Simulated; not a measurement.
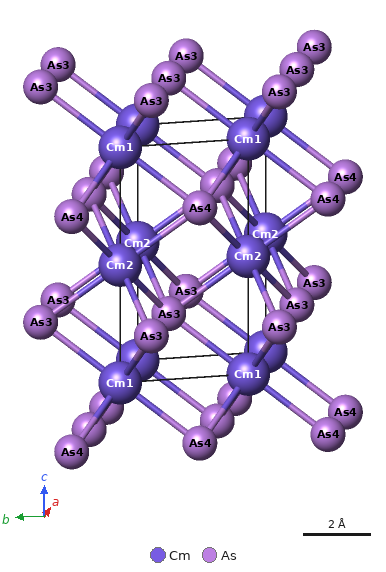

This is the input geometry for a relaxation of solid CmAs (built on the NiAs type) (coarse preliminary run). A ball-and-stick model of the cell of the calculation, seen from a free direction.

Case: volume 27.681 Å^3/atom.

These are results of DFT PBEsol, scalar-relativistic, plane waves, PAW, not measurements.

Input file:
```yaml
crystal:
  lattice:
    - [4.2077367906, 0.0, 0.0]
    - [-2.1038683953, 3.6440069531, 0.0]
    - [0.0, 0.0, 7.2212032823]
  atoms:
    - { symbol: Cm, position: [0.0, 0.0, 0.0], spin: 7.44 }
    - { symbol: Cm, position: [0.0, 0.0, 0.5], spin: 7.44 }
    - { symbol: As, position: [0.3333333333, 0.6666666667, 0.25] }
    - { symbol: As, position: [0.6666666667, 0.3333333333, 0.75] }
basis:
  ecutwfc: 420
  ecutrho_ratio: 4
kpoints:
  mp_grid: { grid: [6, 6, 4] }
hamiltonian:
  xc: pbesol
scf:
  occupations: { method: gaussian, width: 0.05 }
output:
  forces: true
  stress: true
  eigenvalues: true
  populations: true
magnetization:
  spin_polarized: true
relax:
  f_tol: 0.04
  max_steps: 40
  cell: { stress_tol: 0.4, fix: [volume] }
```

> Where does the relaxation end?

No atom moves by more than 0.005 Å relative to the cell. The drawn cell changes at constant volume: a = b 4.208 → 4.195 Å (−0.3 %), c 7.221 → 7.266 Å (+0.6 %). The space group stays P6_3/mmc (No. 194). Over 2 accepted moves (3 points after the start) the energy falls by 0.5 meV per atom. All forces vanish by symmetry, so only the cell relaxes. Pressure: −4.81 GPa at the start and −4.89 GPa at the end. At 1 point the geometry stayed and the basis and grid were re-selected for the new cell (energy shift of less than 0.05 meV per atom at most each time). The run may lie on a higher electronic state than the lowest, so the end point isn't shown to be the ground-state structure. The run took roughly 70 core-seconds on a shared host.

Final geometry:

```xyz
4
Lattice="4.1948 0.0000 0.0000 -2.0974 3.6328 0.0000 0.0000 0.0000 7.2658" Properties=species:S:1:pos:R:3 pbc="T T T"
Cm    2.0974    3.6328    0.0000
Cm    2.0974    3.6328    3.6329
As    0.0000    2.4219    1.8164
As    2.0974    1.2109    5.4493
```

Hardware: 4 threads of Arm Neoverse N1. The machine was shared with other jobs. The program was a development build.
